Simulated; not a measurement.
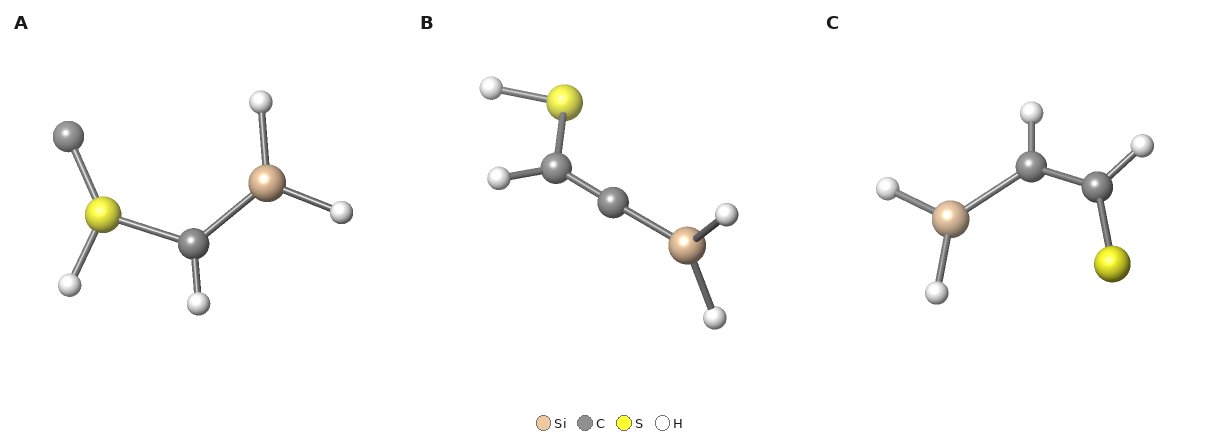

3 stationary structures of one formula. Geometries: PBE0-D4/def2-TZVP. Electronic energies: RHF-CCSD(T) (frozen core)/def2-TZVPP, without zero-point energy. No frequency run is at hand to confirm each as a minimum. Each is one conformer, not always the lowest.

### Which structure is the most stable?

C is lowest (Cs); B lies 58.5 kJ/mol above it (Cs), A lies 516.0 kJ/mol above it (Cs).

Timing: 3 timed runs behind this (CCSD(T)/def2-TZVPP; inputs of 8 atoms) took 46 to 50 s of wall time each, on 2 threads of Intel Xeon Platinum 8223CL. The hosts were shared with other jobs. The program was a development build.
